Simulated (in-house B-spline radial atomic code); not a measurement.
**Ac³⁺: excited configurations**

Wanted: excitation energies of Ac³⁺ as differences of total energies (ΔSCF).

Method: scalar-relativistic (spin-free one-electron X2C) HSE06, spin-polarised, spherical density, exact exchange averaged over the configuration, Fermi nucleus, basis-set limit. Code: in-house B-spline radial atomic code version 1.

### Step 1. The system

```
element       : actinium (Z = 89)
charge        : +3
electrons     : 86
configuration : [Xe] 4f14 5d10 6s2 6p6
Hamiltonian   : scalar-relativistic (X2C)
nucleus       : Fermi, rms radius 5.670 fm
```

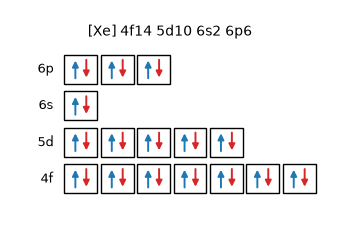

Outer shells as boxes.

Where spins are not typed, each open shell is filled with up spins first.

### Step 2. The reference configuration

The run's settings:

```ini
Z = 89
electrons = 86.0
configuration = [Xe] 4f14 5d10 6s2 6p6
hamiltonian = x2c
method = hse06
spin_polarised = True
nucleus = fermi
rms_radius = 5.669742287528599
mass_number = 227
atomic_mass = 227.027750594
speed_of_light = 137.035999084
exact_exchange = averaged over the configuration
```

Command:

```
$ python run_scf.py task.json out
```

One command runs all members of the session, one after another, from task.json.

The program writes no log. Results of the run, from its result record (rounded, main fields):

```text
status: converged
scf [iteration, energy, orbital gradient]:
  - [1, -25706.7239605, 1.25]
  - [2, -25709.6450776, 0.136]
  - [3, -25710.0191145, 0.0386]
  - [4, -25710.0556132, 0.0164]
  - [5, -25710.0592672, 0.00442]
  - [6, -25710.0598206, 0.000735]
  - [7, -25710.0598387, 0.000115]
  - [8, -25710.059839, 1.26e-05]
  - [9, -25710.059839, 5.45e-07]
energy [hartree]: {"total": -25710.059839, "kinetic": 30971.2879713, "nuclear": -65848.5432502, "coulomb": 9622.93736769, "exact_exchange": -110.990072842, "xc": -344.75185504}
orbitals [hartree, bohr; up spins, the down spins are equal]:
  - ["name", "occ", "eps", "<r>", "<r^2>", "<1/r>", "r_max"]
  - ["1s up", 1.0, -3924.2132, 0.013408, 0.00025833, 132.42, 0.0075551]
  - ["2s up", 1.0, -726.48165, 0.059209, 0.0042255, 31.533, 0.050572]
  - ["2p up", 3.0, -614.70935, 0.054831, 0.0037004, 23.695, 0.042204]
  - ["3s up", 1.0, -182.56021, 0.15455, 0.027493, 11.182, 0.14365]
  - ["3p up", 3.0, -150.97545, 0.1576, 0.028937, 9.1366, 0.14491]
  - ["3d up", 5.0, -120.17646, 0.14417, 0.024314, 8.3097, 0.11865]
  - ["4s up", 1.0, -46.380982, 0.3376, 0.12877, 4.6851, 0.32098]
  - ["4p up", 3.0, -35.937884, 0.36079, 0.14799, 3.96, 0.34003]
  - ["4d up", 5.0, -24.353885, 0.3771, 0.16382, 3.5199, 0.34498]
  - ["5s up", 1.0, -10.69562, 0.71647, 0.57369, 2.0082, 0.67627]
  - ["5p up", 3.0, -7.5006619, 0.80286, 0.72339, 1.6946, 0.74728]
  - ["4f up", 7.0, -12.13537, 0.3788, 0.16877, 3.1523, 0.30256]
  - ["5d up", 5.0, -3.8491536, 0.96085, 1.0496, 1.3722, 0.85741]
  - ["6s up", 1.0, -2.3536543, 1.5997, 2.8529, 0.83149, 1.4684]
  - ["6p up", 3.0, -1.5617423, 1.9185, 4.1144, 0.67076, 1.733]
sum_r [bohr^k]: {"-1": 776.3988, "1": 45.65398, "2": 52.02469}
```

It took 1.8 s on 1 thread, shared host.

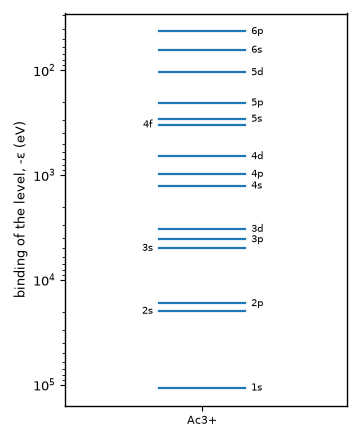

Orbital energies of this run on a logarithmic scale (up spins).

### Step 3. Configuration [Xe] 4f14 5d10 6s2 6p5 6d1

The settings differ from step 2 so:

```diff
@@ -2,3 +2,3 @@
 electrons = 86.0
-configuration = [Xe] 4f14 5d10 6s2 6p6
+configuration = [Xe] 4f14 5d10 6s2 6p5 6d1
 hamiltonian = x2c
```

Main fields:

```text
status: converged
iterations: 10
energy [hartree]: {"total": -25709.3147815, "kinetic": 30970.3787225, "nuclear": -65838.1588975, "coulomb": 9613.99112711, "exact_exchange": -110.880592559, "xc": -344.645141097}
orbitals [hartree, bohr; first row names the columns]:
  - ["name", "occ", "eps", "<r>"]
  - ["1s up", 1.0, -3924.3296, 0.013408]
  - ["1s down", 1.0, -3924.328, 0.013408]
  - ["2s up", 1.0, -726.5914, 0.059209]
  - ["2s down", 1.0, -726.58973, 0.059209]
  - ["2p up", 3.0, -614.81971, 0.054831]
  - ["2p down", 3.0, -614.8174, 0.054831]
  - ["3s up", 1.0, -182.66853, 0.15455]
  - ["3s down", 1.0, -182.66699, 0.15455]
  - ["3p up", 3.0, -151.08391, 0.1576]
  - ["3p down", 3.0, -151.08196, 0.1576]
  - ["3d up", 5.0, -120.28478, 0.14417]
  - ["3d down", 5.0, -120.28298, 0.14417]
  - ["4s up", 1.0, -46.489287, 0.33759]
  - ["4s down", 1.0, -46.486245, 0.3376]
  - ["4p up", 3.0, -36.046076, 0.36079]
  - ["4p down", 3.0, -36.042822, 0.36079]
  - ["4d up", 5.0, -24.46212, 0.37709]
  - ["4d down", 5.0, -24.459108, 0.37708]
  - ["5s up", 1.0, -10.804012, 0.71635]
  - ["5s down", 1.0, -10.794655, 0.7165]
  - ["5p up", 3.0, -7.6082018, 0.8026]
  - ["5p down", 3.0, -7.5992675, 0.80292]
  - ["4f up", 7.0, -12.243309, 0.3788]
  - ["4f down", 7.0, -12.240615, 0.37876]
  - ["5d up", 5.0, -3.9547035, 0.96007]
  - ["5d down", 5.0, -3.944869, 0.95802]
  - ["6s up", 1.0, -2.4515591, 1.594]
  - ["6s down", 1.0, -2.3932816, 1.5835]
  - ["6p up", 3.0, -1.6536118, 1.9018]
  - ["6p down", 2.0, -1.5970583, 1.8961]
  - ["6d up", 1.0, -0.85287732, 2.6579]
sum_r [bohr^k]: {"-1": 776.2825, "1": 46.2571, "2": 55.31019}
energy_minus_base [hartree]: 0.745057509
```

Wall time 2 s (1 thread, shared host).

energy_minus_base is the energy less that of the reference run.

### Step 4. Configuration [Xe] 4f14 5d10 6s1 6p6 7s1

The settings differ from step 3 so:

```diff
@@ -2,3 +2,3 @@
 electrons = 86.0
-configuration = [Xe] 4f14 5d10 6s2 6p5 6d1
+configuration = [Xe] 4f14 5d10 6s1 6p6 7s1
 hamiltonian = x2c
```

Main fields:

```text
status: converged
iterations: 10
energy [hartree]: {"total": -25708.462761, "kinetic": 30968.9315489, "nuclear": -65824.7298782, "coulomb": 9602.69412444, "exact_exchange": -110.870733299, "xc": -344.487822772}
orbitals [hartree, bohr; first row names the columns]:
  - ["name", "occ", "eps", "<r>"]
  - ["1s up", 1.0, -3924.4706, 0.013408]
  - ["1s down", 1.0, -3924.4647, 0.013408]
  - ["2s up", 1.0, -726.73152, 0.059209]
  - ["2s down", 1.0, -726.72796, 0.059209]
  - ["2p up", 3.0, -614.95878, 0.054831]
  - ["2p down", 3.0, -614.95682, 0.054831]
  - ["3s up", 1.0, -182.80865, 0.15455]
  - ["3s down", 1.0, -182.80447, 0.15455]
  - ["3p up", 3.0, -151.22349, 0.1576]
  - ["3p down", 3.0, -151.22105, 0.1576]
  - ["3d up", 5.0, -120.42422, 0.14417]
  - ["3d down", 5.0, -120.42243, 0.14417]
  - ["4s up", 1.0, -46.628546, 0.33759]
  - ["4s down", 1.0, -46.62187, 0.33761]
  - ["4p up", 3.0, -36.184695, 0.36079]
  - ["4p down", 3.0, -36.180434, 0.36077]
  - ["4d up", 5.0, -24.600262, 0.37709]
  - ["4d down", 5.0, -24.596393, 0.37706]
  - ["5s up", 1.0, -10.939046, 0.71617]
  - ["5s down", 1.0, -10.924124, 0.71653]
  - ["5p up", 3.0, -7.7411479, 0.80246]
  - ["5p down", 3.0, -7.7305496, 0.80146]
  - ["4f up", 7.0, -12.38146, 0.37876]
  - ["4f down", 7.0, -12.377871, 0.37873]
  - ["5d up", 5.0, -4.0847233, 0.95848]
  - ["5d down", 5.0, -4.0684374, 0.95564]
  - ["6s up", 1.0, -2.5533627, 1.5739]
  - ["6p up", 3.0, -1.7288142, 1.8757]
  - ["6p down", 3.0, -1.6734918, 1.8828]
  - ["7s up", 1.0, -0.8438635, 3.3833]
sum_r [bohr^k]: {"-1": 776.1265, "1": 47.13157, "2": 60.61604}
energy_minus_base [hartree]: 1.59707807
```

Run time: 2 s. Hardware: 1 thread, shared host.

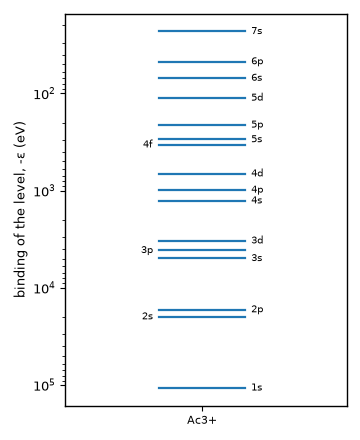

Orbital energies of this run on a logarithmic scale (up spins).

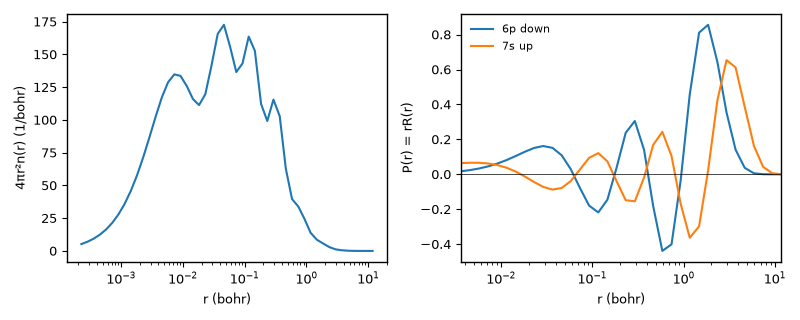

Radial density (left) and the radial functions of 6p down, 7s up (right).

On the record's full grid the radial density has clear maxima near r = 0.0072, 0.046, 0.12, 0.29 bohr.

### Step 5. Run with [Xe] 4f14 5d9 6s2 6p6 7s1

The settings differ from step 4 so:

```diff
@@ -2,3 +2,3 @@
 electrons = 86.0
-configuration = [Xe] 4f14 5d10 6s1 6p6 7s1
+configuration = [Xe] 4f14 5d9 6s2 6p6 7s1
 hamiltonian = x2c
```

Main fields:

```text
status: converged
iterations: 10
energy [hartree]: {"total": -25706.91792, "kinetic": 30969.0324275, "nuclear": -65805.985336, "coulomb": 9584.9369616, "exact_exchange": -110.693942512, "xc": -344.208030525}
orbitals [hartree, bohr; first row names the columns]:
  - ["name", "occ", "eps", "<r>"]
  - ["1s up", 1.0, -3924.7047, 0.013409]
  - ["1s down", 1.0, -3924.7036, 0.013409]
  - ["2s up", 1.0, -726.99072, 0.059209]
  - ["2s down", 1.0, -726.98159, 0.059209]
  - ["2p up", 3.0, -615.21771, 0.054831]
  - ["2p down", 3.0, -615.20954, 0.054831]
  - ["3s up", 1.0, -183.05516, 0.15455]
  - ["3s down", 1.0, -183.05101, 0.15455]
  - ["3p up", 3.0, -151.46997, 0.15759]
  - ["3p down", 3.0, -151.46568, 0.15759]
  - ["3d up", 5.0, -120.67449, 0.14416]
  - ["3d down", 5.0, -120.66702, 0.14416]
  - ["4s up", 1.0, -46.864891, 0.33755]
  - ["4s down", 1.0, -46.855188, 0.33757]
  - ["4p up", 3.0, -36.419371, 0.36074]
  - ["4p down", 3.0, -36.410631, 0.36074]
  - ["4d up", 5.0, -24.834683, 0.377]
  - ["4d down", 5.0, -24.823348, 0.37709]
  - ["5s up", 1.0, -11.149781, 0.71443]
  - ["5s down", 1.0, -11.100789, 0.71383]
  - ["5p up", 3.0, -7.9356242, 0.79879]
  - ["5p down", 3.0, -7.8760969, 0.79835]
  - ["4f up", 7.0, -12.614892, 0.37856]
  - ["4f down", 7.0, -12.605421, 0.37839]
  - ["5d up", 5.0, -4.2451814, 0.94792]
  - ["5d down", 4.0, -4.200944, 0.949]
  - ["6s up", 1.0, -2.6021776, 1.5545]
  - ["6s down", 1.0, -2.5807722, 1.5598]
  - ["6p up", 3.0, -1.7554498, 1.8516]
  - ["6p down", 3.0, -1.7401417, 1.8464]
  - ["7s up", 1.0, -0.84956555, 3.3614]
sum_r [bohr^k]: {"-1": 775.9236, "1": 47.40401, "2": 61.07}
energy_minus_base [hartree]: 3.14191905
```

It took 2 s on 1 thread, shared host.

### Step 6. Run with [Xe] 4f13 5d10 5f1 6s2 6p6

The settings differ from step 5 so:

```diff
@@ -2,3 +2,3 @@
 electrons = 86.0
-configuration = [Xe] 4f14 5d9 6s2 6p6 7s1
+configuration = [Xe] 4f13 5d10 5f1 6s2 6p6
 hamiltonian = x2c
```

Main fields:

```text
status: converged
iterations: 10
energy [hartree]: {"total": -25698.595895, "kinetic": 30962.0856228, "nuclear": -65767.9753653, "coulomb": 9561.21705541, "exact_exchange": -110.244890254, "xc": -343.678317693}
orbitals [hartree, bohr; first row names the columns]:
  - ["name", "occ", "eps", "<r>"]
  - ["1s up", 1.0, -3925.1377, 0.013409]
  - ["1s down", 1.0, -3925.1377, 0.013409]
  - ["2s up", 1.0, -727.47478, 0.059212]
  - ["2s down", 1.0, -727.47282, 0.059212]
  - ["2p up", 3.0, -615.69592, 0.054835]
  - ["2p down", 3.0, -615.69414, 0.054834]
  - ["3s up", 1.0, -183.65593, 0.15456]
  - ["3s down", 1.0, -183.60461, 0.15453]
  - ["3p up", 3.0, -152.07001, 0.1576]
  - ["3p down", 3.0, -152.01386, 0.15757]
  - ["3d up", 5.0, -121.26489, 0.14418]
  - ["3d down", 5.0, -121.21405, 0.14413]
  - ["4s up", 1.0, -47.305346, 0.33671]
  - ["4s down", 1.0, -47.226096, 0.33678]
  - ["4p up", 3.0, -36.820543, 0.35946]
  - ["4p down", 3.0, -36.742751, 0.35957]
  - ["4d up", 5.0, -25.209613, 0.37488]
  - ["4d down", 5.0, -25.123562, 0.37508]
  - ["5s up", 1.0, -11.100437, 0.70873]
  - ["5s down", 1.0, -11.069838, 0.70889]
  - ["5p up", 3.0, -7.8394865, 0.79179]
  - ["5p down", 3.0, -7.8093568, 0.7918]
  - ["4f up", 7.0, -13.011483, 0.37405]
  - ["4f down", 6.0, -12.936706, 0.37445]
  - ["5d up", 5.0, -4.106129, 0.93947]
  - ["5d down", 5.0, -4.0722238, 0.93931]
  - ["5f up", 1.0, -0.90533618, 1.5459]
  - ["6s up", 1.0, -2.4434521, 1.5688]
  - ["6s down", 1.0, -2.4172378, 1.5725]
  - ["6p up", 3.0, -1.6213397, 1.8754]
  - ["6p down", 3.0, -1.6002287, 1.883]
sum_r [bohr^k]: {"-1": 775.4971, "1": 46.14056, "2": 52.83765}
energy_minus_base [hartree]: 11.4639441
```

Wall time 2 s (1 thread, shared host).

### Step 7. Run with [Kr] 4d10 4f14 5s2 5p5 5d10 6s2 6p6 6f1

The settings differ from step 6 so:

```diff
@@ -2,3 +2,3 @@
 electrons = 86.0
-configuration = [Xe] 4f13 5d10 5f1 6s2 6p6
+configuration = [Kr] 4d10 4f14 5s2 5p5 5d10 6s2 6p6 6f1
 hamiltonian = x2c
```

Main fields:

```text
status: converged
iterations: 10
energy [hartree]: {"total": -25702.7816652, "kinetic": 30963.1080139, "nuclear": -65781.8928352, "coulomb": 9570.50883269, "exact_exchange": -110.50279666, "xc": -344.002879946}
orbitals [hartree, bohr; first row names the columns]:
  - ["name", "occ", "eps", "<r>"]
  - ["1s up", 1.0, -3924.9636, 0.013408]
  - ["1s down", 1.0, -3924.9528, 0.013408]
  - ["2s up", 1.0, -727.19018, 0.059208]
  - ["2s down", 1.0, -727.18409, 0.059208]
  - ["2p up", 3.0, -615.42227, 0.05483]
  - ["2p down", 3.0, -615.41195, 0.05483]
  - ["3s up", 1.0, -183.24674, 0.15455]
  - ["3s down", 1.0, -183.23819, 0.15455]
  - ["3p up", 3.0, -151.66246, 0.15759]
  - ["3p down", 3.0, -151.65172, 0.15759]
  - ["3d up", 5.0, -120.86356, 0.14416]
  - ["3d down", 5.0, -120.85579, 0.14416]
  - ["4s up", 1.0, -47.052383, 0.33753]
  - ["4s down", 1.0, -47.035781, 0.33755]
  - ["4p up", 3.0, -36.606762, 0.3607]
  - ["4p down", 3.0, -36.588951, 0.36079]
  - ["4d up", 5.0, -25.020409, 0.37693]
  - ["4d down", 5.0, -25.006158, 0.3768]
  - ["4f up", 7.0, -12.799633, 0.37836]
  - ["4f down", 7.0, -12.785742, 0.37807]
  - ["5s up", 1.0, -11.30305, 0.71317]
  - ["5s down", 1.0, -11.201622, 0.71304]
  - ["5p up", 3.0, -8.0771016, 0.79656]
  - ["5p down", 2.0, -8.0111645, 0.79874]
  - ["5d up", 5.0, -4.3679545, 0.94342]
  - ["5d down", 5.0, -4.3072733, 0.94723]
  - ["6s up", 1.0, -2.6838724, 1.5496]
  - ["6s down", 1.0, -2.6734981, 1.5526]
  - ["6p up", 3.0, -1.8311666, 1.8317]
  - ["6p down", 3.0, -1.8226824, 1.8323]
  - ["6f up", 1.0, -0.41857053, 4.8585]
sum_r [bohr^k]: {"-1": 775.6526, "1": 48.89303, "2": 74.63928}
energy_minus_base [hartree]: 7.27817385
```

It took 2 s on 1 thread, shared host.

### Step 8. Configuration [Kr] 4d10 4f14 5s2 5p5 5d10 6s2 6p6 7d1

The settings differ from step 7 so:

```diff
@@ -2,3 +2,3 @@
 electrons = 86.0
-configuration = [Kr] 4d10 4f14 5s2 5p5 5d10 6s2 6p6 6f1
+configuration = [Kr] 4d10 4f14 5s2 5p5 5d10 6s2 6p6 7d1
 hamiltonian = x2c
```

Main fields:

```text
status: converged
iterations: 10
energy [hartree]: {"total": -25702.8150854, "kinetic": 30963.1563222, "nuclear": -65780.2433746, "coulomb": 9568.77945563, "exact_exchange": -110.505229911, "xc": -344.0022588}
orbitals [hartree, bohr; first row names the columns]:
  - ["name", "occ", "eps", "<r>"]
  - ["1s up", 1.0, -3924.9822, 0.013408]
  - ["1s down", 1.0, -3924.9713, 0.013408]
  - ["2s up", 1.0, -727.20956, 0.059208]
  - ["2s down", 1.0, -727.20319, 0.059208]
  - ["2p up", 3.0, -615.44155, 0.05483]
  - ["2p down", 3.0, -615.43096, 0.05483]
  - ["3s up", 1.0, -183.26746, 0.15455]
  - ["3s down", 1.0, -183.25914, 0.15455]
  - ["3p up", 3.0, -151.68317, 0.15759]
  - ["3p down", 3.0, -151.67265, 0.15759]
  - ["3d up", 5.0, -120.8842, 0.14416]
  - ["3d down", 5.0, -120.87653, 0.14416]
  - ["4s up", 1.0, -47.073229, 0.33753]
  - ["4s down", 1.0, -47.056571, 0.33755]
  - ["4p up", 3.0, -36.627594, 0.3607]
  - ["4p down", 3.0, -36.609697, 0.36079]
  - ["4d up", 5.0, -25.041277, 0.37693]
  - ["4d down", 5.0, -25.02689, 0.3768]
  - ["4f up", 7.0, -12.820435, 0.37836]
  - ["4f down", 7.0, -12.806675, 0.37807]
  - ["5s up", 1.0, -11.323861, 0.71311]
  - ["5s down", 1.0, -11.222631, 0.71304]
  - ["5p up", 3.0, -8.0973958, 0.79646]
  - ["5p down", 2.0, -8.0320948, 0.79869]
  - ["5d up", 5.0, -4.3872942, 0.94327]
  - ["5d down", 5.0, -4.3277137, 0.94703]
  - ["6s up", 1.0, -2.7034577, 1.5492]
  - ["6s down", 1.0, -2.6913995, 1.5525]
  - ["6p up", 3.0, -1.8504486, 1.828]
  - ["6p down", 3.0, -1.8405481, 1.8329]
  - ["7d up", 1.0, -0.46122112, 5.3855]
sum_r [bohr^k]: {"-1": 775.6341, "1": 49.4082, "2": 80.28516}
energy_minus_base [hartree]: 7.2447536
```

Wall time 2.1 s (1 thread, shared host).

### Step 9. All configurations in order

| net move | configuration | 2|M_S|+1 | energy above the reference (eV) | largest <r> (bohr) |
| --- | --- | --- | --- | --- |
| 6p → 6d | [Xe] 4f14 5d10 6s2 6p5 6d1 | 3 | 20.274 | 2.66 |
| 6s → 7s | [Xe] 4f14 5d10 6s1 6p6 7s1 | 3 | 43.459 | 3.38 |
| 5d → 7s | [Xe] 4f14 5d9 6s2 6p6 7s1 | 3 | 85.496 | 3.36 |
| 5p → 7d | [Kr] 4d10 4f14 5s2 5p5 5d10 6s2 6p6 7d1 | 3 | 197.14 | 5.39 |
| 5p → 6f | [Kr] 4d10 4f14 5s2 5p5 5d10 6s2 6p6 6f1 | 3 | 198.05 | 4.86 |
| 4f → 5f | [Xe] 4f13 5d10 5f1 6s2 6p6 | 3 | 311.95 | 1.88 |

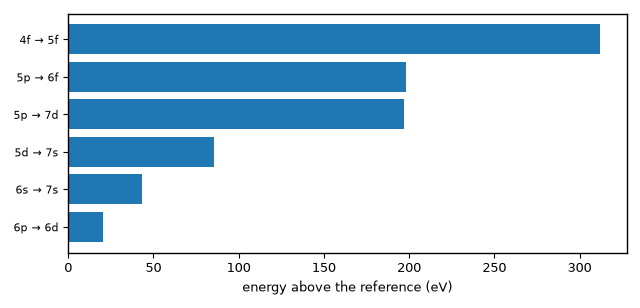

The configurations in order of energy, labelled by the net move of electrons.

What this shows: At the bottom stands 6p → 6d (20.274 eV), at the top 4f → 5f (311.95 eV). 4 of them lie more than 60 % above minus the reference's highest level (42.497 eV), in the range where a state can decay by emitting an electron. The reference has 2|M_S|+1 = 1; 6 of the configurations differ from it in spin. These are spherical averages at the typed spins, not spectroscopic levels.
